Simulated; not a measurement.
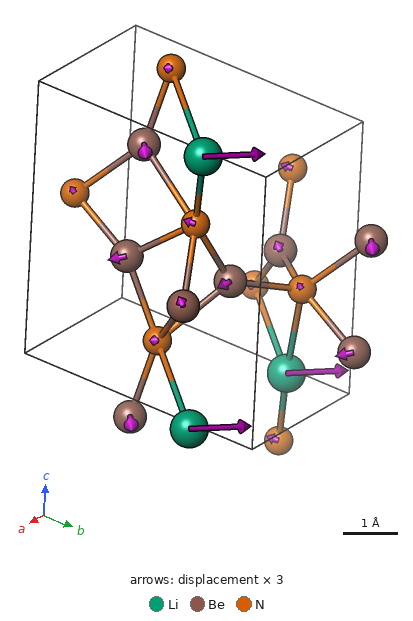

This is a relaxation of a crystal of LiBe₄N₃ (a generated structure, set up in P1) (coarse preliminary run). The starting structure is drawn; purple arrows show the displacements (the part carried along by the change of the cell is left out), magnified 3 times.

Style: ball-and-stick. Shown: the cell of the calculation, slightly off an axis.

All numbers below come from DFT PBE, scalar-relativistic, plane waves, PAW.

Input
```yaml
crystal:
  lattice:
    - [4.5991526212, 0.0, 0.0]
    - [-1.8364134303, 4.2376713848, 0.0]
    - [-0.6608375911, -2.2513448211, 4.515784607]
  atoms:
    - { symbol: Li, position: [0.2113168322, 0.8113164877, 0.0522999764] }
    - { symbol: Be, position: [0.10809757, 0.7162869538, 0.4483734722] }
    - { symbol: Be, position: [0.6854393697, 0.7418507096, 0.4622503655] }
    - { symbol: Be, position: [0.7075044605, 0.2996992154, 0.4029777294] }
    - { symbol: Be, position: [0.6488951009, 0.3250860575, 0.8097514548] }
    - { symbol: "N", position: [0.4892807684, 0.9729894063, 0.4745560705] }
    - { symbol: "N", position: [0.7463616757, 0.4652373087, 0.1589258932] }
    - { symbol: "N", position: [0.9031042228, 0.667533861, 0.6908650381] }
basis:
  ecutwfc: 420
kpoints:
  mp_grid: { grid: [4, 4, 4] }
hamiltonian:
  xc: pbe
scf:
  occupations: { method: gaussian, width: 0.1 }
  lower_state_search: "off"
output:
  forces: true
  stress: true
  eigenvalues: true
relax:
  adjacent_minimum: "off"
  f_tol: 0.04
  max_steps: 70
  cell: { stress_tol: 0.4 }
```

Command:
```bash
dft run input.yaml --threads 1 --pin off --max-ram 2048MiB --backend cpu --events-out ev --progress --plain --runs-dir out
```

Which element moves most?

Answer. Lithium: up to 0.43 Å, against 0.19 Å for beryllium.

What did the optimiser do to the structure, and how much energy did it gain?

Answer. Over 6 accepted moves (7 points after the start) the energy falls by 0.298 eV per cell of the calculation. Largest force component: 0.96 eV/Å at the start, 0.027 eV/Å at the end. Pressure: −0.12 GPa at the start and −0.06 GPa at the end. The SCF was repeated once at an unchanged geometry on a basis and grid sized afresh for the cell, which shifted the energy by 0.3 meV per cell of the calculation at most. The atom that moves furthest relative to the cell is Li1 (0.43 Å roughly along [−1 3 1]). Largest moves by element: Li 0.43 Å, Be 0.19 Å, N 0.09 Å. Cell: a 4.599 → 4.589 Å (−0.2 %), b 4.618 → 4.523 Å (−2.1 %), c 5.089 → 5.065 Å (−0.5 %), α 110.7° → 110.0°, β 97.5° → 96.9°, γ 113.4° → 112.8°. Volume −1.0 %. Among the contacts that change: Be5–N8 1.904 → 1.673 Å, Li1–N6 2.049 → 2.196 Å, Be4–N8 1.588 → 1.654 Å, Be2–N7 1.703 → 1.767 Å. Bond angles that change, for instance: Li1–N8–Be4 131.2° → 147.4°, N6–Li1–N8 170.9° → 157.3°, Li1–N8–Be3 152.5° → 139.2°. The space group stays P1 (No. 1). The run took 53 s on 1 thread of Arm Neoverse V2, on a shared host, peak memory 0.34 GiB.
